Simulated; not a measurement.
# How the atoms sit in In₅Ga₃As₈

In₅Ga₃As₈ (space group I4̄m2, No. 119), a = 8.395 Å and c = 11.923 Å. Cell and atoms were relaxed with r²SCAN.

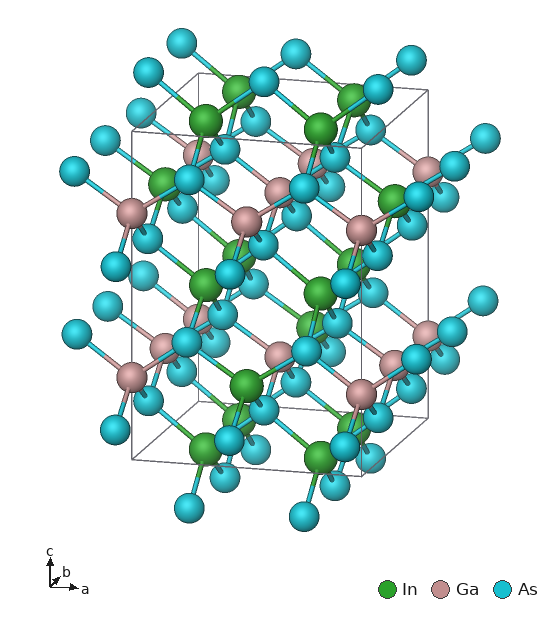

Thin lines mark the conventional cell. Atoms beyond the cell are drawn where they complete the neighbours of those inside.

**By how many As atoms is In surrounded, and in which shape?** Four As, at the corners of a tetrahedron, 2.61–2.64 Å away.

**How many As atoms surround each Ga, and how are they arranged?** Four As, at the corners of a tetrahedron, 2.46–2.51 Å away.

This arrangement was built for the calculation; it isn't taken from a measured crystal.

The run (cell relaxation, r2SCAN, In5Ga3As8, 16 atoms, k-mesh 6×6×6, cutoff 500 eV) took 12 min on 4 threads of Intel Xeon at 2.50GHz (Skylake/Cascade Lake), shared host.
